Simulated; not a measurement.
# YCl₃ monolayer from above and from the side

YCl₃ monolayer; a = 6.861 Å in the plane. The picture shows the structure after relaxing cell and atoms with PBE with D3(BJ) dispersion.

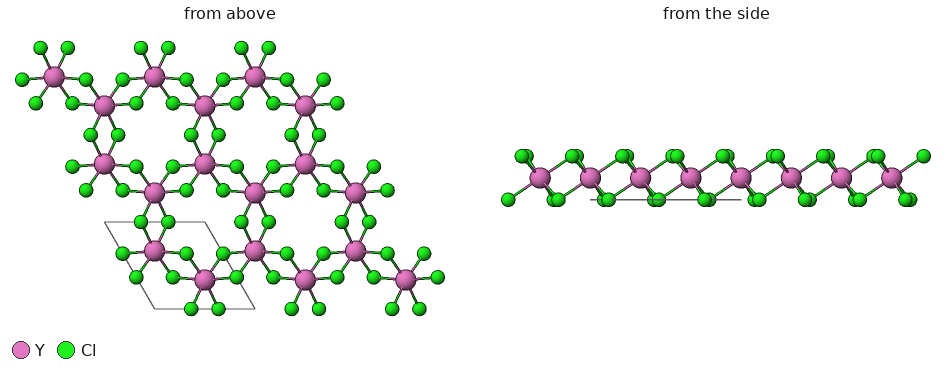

From bottom to top the planes hold Cl, Y, Cl, and the layer measures 2.97 Å from the lowest to the highest nuclei. Each Y has six Cl neighbours, 2.65 Å away, at the corners of a distorted octahedron. Seen from above, the upper and lower neighbours of Y show at different places, turned by about 60°, which tells the octahedron from a prism.

Measured cost: 4.4 min on 2 threads of Intel Xeon at 2.50GHz (Skylake/Cascade Lake), shared host (cell relaxation, PBE-D3(BJ), YCl3, 8 atoms, k-mesh 6×6×1, cutoff 420 eV).
